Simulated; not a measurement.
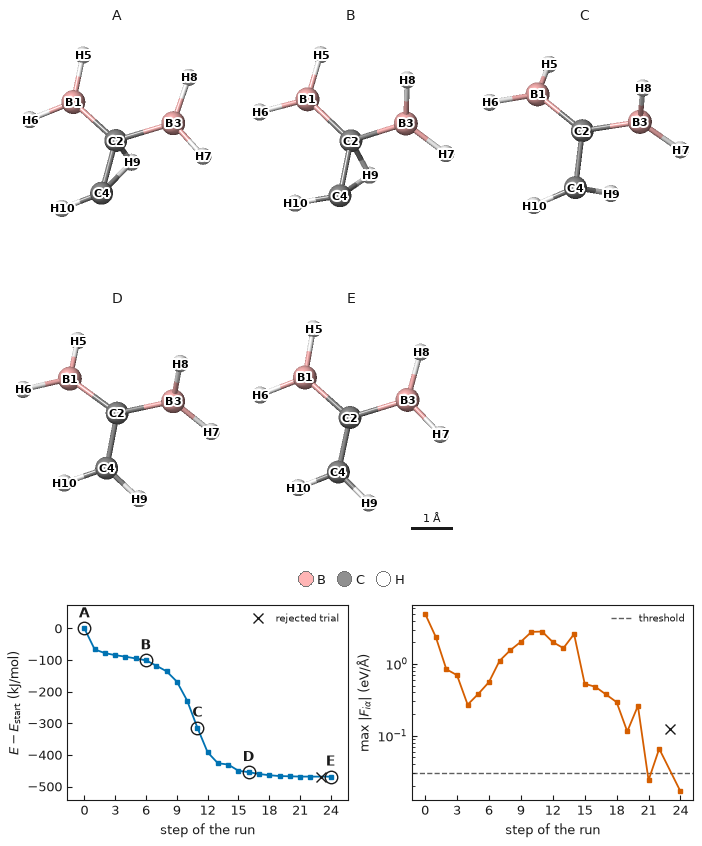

Frames of a relaxation of C$_{2}$H$_{6}$B$_{2}$, marked on the history of the run. Style: ball-and-stick. Shown at a tilt.



Method: RKS PBE-D4/def2-SVP. Settings: force threshold 0.03 eV/Å; at most 250 steps.

**Describe the path.**

The largest move after the best rigid fit is that of H9, 1.72 Å. By element the largest moves are H 1.72 Å, C 0.35 Å, B 0.20 Å. Some distances before and after: C2–H9 1.060 → 2.171 Å, C4–H9 1.454 → 1.107 Å, B1–H5 1.197 → 1.218 Å, C2–C4 1.353 → 1.372 Å. Bonds break, among them: C2–H9 (1.06 → 2.17 Å). The energy falls by 468.5 kJ/mol in 23 accepted moves (24 points after the start). The largest force component goes from 5 to 0.017 eV/Å. The line search rejected the trial step at point 23 of the run, counted from 0. The forces were under the threshold at step 21 (counted from 0), but the run went on from there. From step 0 to 6: H8 moves most (0.86 Å), energy −100.9 kJ/mol. From step 6 to 11: H9 moves most (0.57 Å), energy −212.9 kJ/mol. From step 11 to 16: H9 moves most (0.72 Å), energy −140.6 kJ/mol. From step 16 to 24: H5 moves most (0.90 Å), energy −14.2 kJ/mol.

| step | E − E(0), kJ/mol | largest force component, eV/Å | note |
| --- | --- | --- | --- |
| 0 | 0.00 | 4.9831 |  |
| 1 | -66.28 | 2.3771 |  |
| 2 | -78.00 | 0.8400 |  |
| 3 | -84.40 | 0.6964 |  |
| 4 | -89.25 | 0.2709 |  |
| 5 | -94.86 | 0.3819 |  |
| 6 | -100.89 | 0.5569 |  |
| 7 | -117.74 | 1.1005 |  |
| 8 | -135.49 | 1.5419 |  |
| 9 | -167.90 | 2.0247 |  |
| 10 | -227.83 | 2.7794 |  |
| 11 | -313.76 | 2.8087 |  |
| 12 | -391.69 | 2.0071 |  |
| 13 | -426.22 | 1.6532 |  |
| 14 | -430.22 | 2.5932 |  |
| 15 | -450.00 | 0.5282 |  |
| 16 | -454.34 | 0.4797 |  |
| 17 | -460.14 | 0.3754 |  |
| 18 | -464.00 | 0.2936 |  |
| 19 | -466.68 | 0.1149 |  |
| 20 | -467.51 | 0.2603 |  |
| 21 | -468.35 | 0.0241 |  |
| 22 | -468.42 | 0.0661 |  |
| 23 | -468.34 | 0.1256 | rejected |
| 24 | -468.51 | 0.0169 |  |

Cost: the run behind this (10 atoms in its input) took 33 s (wall time) on 2 threads of Arm Neoverse V1. Launch command: `dft run in.yaml --threads 2 --pin off --events-out ev --progress --plain --max-ram 4352MiB`. The host was shared with other jobs. The program was a development build.
